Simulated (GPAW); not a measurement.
## The basis that the transmission of CO in line between two Ca chains needs

Wanted: the zero-bias transmission of CO in line between two Ca chains on a ladder of levels, with run times.

Method: GPAW LCAO, PAW setups; Landauer transmission from Green's functions with principal layers (ASE), zero bias, in GPAW 26.7.0.

### 1. The starting structure

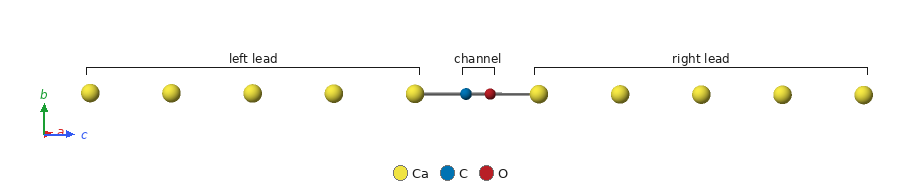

The starting structure, seen from the side, with the c axis across the page (calcium yellow, carbon blue, oxygen red).

The cell holds 12 atoms: 10 Ca, 1 C and 1 O. Cell: a = 9.000 Å, b = 9.000 Å, c = 41.051 Å, α = 90.0°, β = 90.0°, γ = 90.0°. Regions: left lead, 5 atoms (5 Ca); channel, 2 atoms (1 C and 1 O); right lead, 5 atoms (5 Ca). Vacuum lies along a and b. The structure is stacked along c, and the current runs across the ab planes.

### 2. GPAW, dzp

The script solves lead and junction separately, takes H and S in the orbital basis, and joins semi-infinite leads through their self-energies; the dzp basis is the working standard.

Input file run.py:

```python
import json
import numpy as np
from ase import Atoms
from ase.transport.calculators import TransportCalculator
from gpaw import GPAW, FermiDirac
from gpaw.lcao.tools import get_lcao_hamiltonian
from scipy.linalg import eigh

# The junction with lead layers at both ends, along the third cell vector
device = Atoms(
    ['Ca', 'Ca', 'Ca', 'Ca', 'Ca', 'C', 'O', 'Ca', 'Ca', 'Ca', 'Ca', 'Ca'],
    positions=[
        [4.50000, 4.50000, 1.95000],
        [4.50000, 4.50000, 5.85000],
        [4.50000, 4.50000, 9.75000],
        [4.50000, 4.50000, 13.65000],
        [4.50000, 4.50000, 17.55000],
        [4.50000, 4.50000, 20.00050],
        [4.50000, 4.50000, 21.16050],
        [4.50000, 4.50000, 23.50090],
        [4.50000, 4.50000, 27.40090],
        [4.50000, 4.50000, 31.30090],
        [4.50000, 4.50000, 35.20090],
        [4.50000, 4.50000, 39.10090]],
    cell=[[9.0, 0.0, 0.0], [0.0, 9.0, 0.0], [0.0, 0.0, 41.0509]],
    pbc=True)

# One principal layer of the lead: the first 3 atoms of the device
lead = Atoms(
    ['Ca', 'Ca', 'Ca'],
    positions=[
        [4.50000, 4.50000, 1.95000],
        [4.50000, 4.50000, 5.85000],
        [4.50000, 4.50000, 9.75000]],
    cell=[[9.0, 0.0, 0.0], [0.0, 9.0, 0.0], [0.0, 0.0, 11.7]],
    pbc=True)

settings = dict(mode='lcao', basis='dzp', xc='PBE', h=0.18,
                occupations=FermiDirac(0.1), maxiter=250,
                mixer=dict(beta=0.1, nmaxold=8, weight=100.0),
                convergence=dict(density=0.0001))
energies = np.arange(-2, 2 + 1e-9, 0.05)
eta = 0.0001
n1, n2 = 1, 1
# k and -k transmit alike, so half of the mesh across the current serves
mesh = [(i, j) for i in range(n1) for j in range(n2) if (i, j) <= (-i % n1, -j % n2)]
weights = np.array([1 if (i, j) == (-i % n1, -j % n2) else 2 for i, j in mesh]) / (n1 * n2)

# [... helper functions left out ...]
fermi_lead = ground_state(lead, (1, 1, 10), 'lead.txt')
fermi_device = ground_state(device, (1, 1, 2), 'device.txt')
# [... loop over the mesh left out, but for ...]
        # Shift the lead onto the potential of the device's first layer
        shift = ((H[:, 0, 0] - H0[:, 0, 0]) / S0[0, 0]).real.mean()
# [...]
kT = 8.617333e-5 * 77
bias = [0.1, 0.2, 0.5, 1.0, 1.5, 2.0]
# [... integrals and printing left out ...]
```

The run is started by

```
> OMP_NUM_THREADS=1 OPENBLAS_NUM_THREADS=1 python run.py
```

The log of the run:

```text
LinAlgError: Array must not contain infs or NaNs
```

Run time: 4.4 min. Hardware: 1 thread of Arm Neoverse V2, shared host; peak memory 2 GiB.

The run ended with an error.

The program's message: “LinAlgError: Array must not contain infs or NaNs”

### 3. Single-zeta polarised basis

One radial function a shell plus polarisation makes the matrices smaller; the question is what that costs.

run.py, as its differences from that of step 2:

```diff
@@ -37,3 +37,3 @@
 
-settings = dict(mode='lcao', basis='dzp', xc='PBE', h=0.18,
+settings = dict(mode='lcao', basis='szp(dzp)', xc='PBE', h=0.18,
                 occupations=FermiDirac(0.1), maxiter=250,
```

The log of the run:

```text
LinAlgError: Array must not contain infs or NaNs
```

The job ended after 8.3 min (1 thread; peak memory 1.9 GiB).

The run ended with an error.

The program's message: “LinAlgError: Array must not contain infs or NaNs”

### 4. Minimal basis

The minimal basis is the cheapest rung: no second zeta and no polarisation.

run.py, as its differences from that of step 3:

```diff
@@ -37,3 +37,3 @@
 
-settings = dict(mode='lcao', basis='szp(dzp)', xc='PBE', h=0.18,
+settings = dict(mode='lcao', basis='sz(dzp)', xc='PBE', h=0.18,
                 occupations=FermiDirac(0.1), maxiter=250,
```

The log of the run:

```text
LinAlgError: Array must not contain infs or NaNs
```

Wall time 4.1 min (1 thread); peak memory 1.8 GiB.

The run ended with an error.

The program's message: “LinAlgError: Array must not contain infs or NaNs”

### 5. revPBE in the dzp basis

Back in the dzp basis, the functional changes from PBE to revPBE, to set the spread between functionals beside that between bases.

run.py, as its differences from that of step 4:

```diff
@@ -37,3 +37,3 @@
 
-settings = dict(mode='lcao', basis='sz(dzp)', xc='PBE', h=0.18,
+settings = dict(mode='lcao', basis='dzp', xc='revPBE', h=0.18,
                 occupations=FermiDirac(0.1), maxiter=250,
```

The log of the run:

```text
gpaw.KohnShamConvergenceError
```

Wall time 20 min (1 thread); peak memory 2 GiB.

No converged result was reached; the numbers in the log don't describe the system.

### 6. Temperature 700

Temperature enters only through the Fermi window.

run.py, as its differences from that of step 5:

```diff
@@ -37,3 +37,3 @@
 
-settings = dict(mode='lcao', basis='dzp', xc='revPBE', h=0.18,
+settings = dict(mode='lcao', basis='dzp', xc='PBE', h=0.18,
                 occupations=FermiDirac(0.1), maxiter=250,
@@ -55,3 +55,3 @@
 # [...]
-kT = 8.617333e-5 * 77
+kT = 8.617333e-5 * 700
 bias = [0.1, 0.2, 0.5, 1.0, 1.5, 2.0]
```

The log of the run:

```text
LinAlgError: Array must not contain infs or NaNs
```

It took 4.4 min on 1 thread; peak memory 2 GiB.

The run ended with an error.

The program's message: “LinAlgError: Array must not contain infs or NaNs”

### 7. Another change of settings

A last run, with other settings again.

run.py, as its differences from that of step 6:

```diff
@@ -27,10 +27,8 @@
 
-# One principal layer of the lead: the first 3 atoms of the device
+# One principal layer of the lead: the first 1 atoms of the device
 lead = Atoms(
-    ['Ca', 'Ca', 'Ca'],
+    ['Ca'],
     positions=[
-        [4.50000, 4.50000, 1.95000],
-        [4.50000, 4.50000, 5.85000],
-        [4.50000, 4.50000, 9.75000]],
-    cell=[[9.0, 0.0, 0.0], [0.0, 9.0, 0.0], [0.0, 0.0, 11.7]],
+        [4.50000, 4.50000, 1.95000]],
+    cell=[[9.0, 0.0, 0.0], [0.0, 9.0, 0.0], [0.0, 0.0, 3.9]],
     pbc=True)
@@ -38,3 +36,3 @@
 settings = dict(mode='lcao', basis='dzp', xc='PBE', h=0.18,
-                occupations=FermiDirac(0.1), maxiter=250,
+                occupations=FermiDirac(0.1), maxiter=60,
                 mixer=dict(beta=0.1, nmaxold=8, weight=100.0),
@@ -55,3 +53,3 @@
 # [...]
-kT = 8.617333e-5 * 700
+kT = 8.617333e-5 * 77
 bias = [0.1, 0.2, 0.5, 1.0, 1.5, 2.0]
```

The log of the run:

```text
gpaw.KohnShamConvergenceError
```

Wall time 40 s (1 thread); peak memory 0.27 GiB.

The run stopped without converging, so none of its numbers is a property of the system.

The fault put into the input: a principal layer that is too short, under a cap of 60 iterations, which ended the run (n_lead = 1 and period = 3.9).

### 8. Outcome

**Reading.** No run of this session gave a sound result, so the opening question stays open. Put into the input on purpose: a principal layer that is too short, under a cap of 60 iterations, which ended the run.

[Logs are printed without paths, hosts, clocks, repeated set-up lines and the standing remarks that a program may print on its own settings, such as how far it seeks lower states.]

[Hosts, paths, dates, database ids (printed as entryN), source tags and the programs' standing remarks are cut or masked in the printed files.]
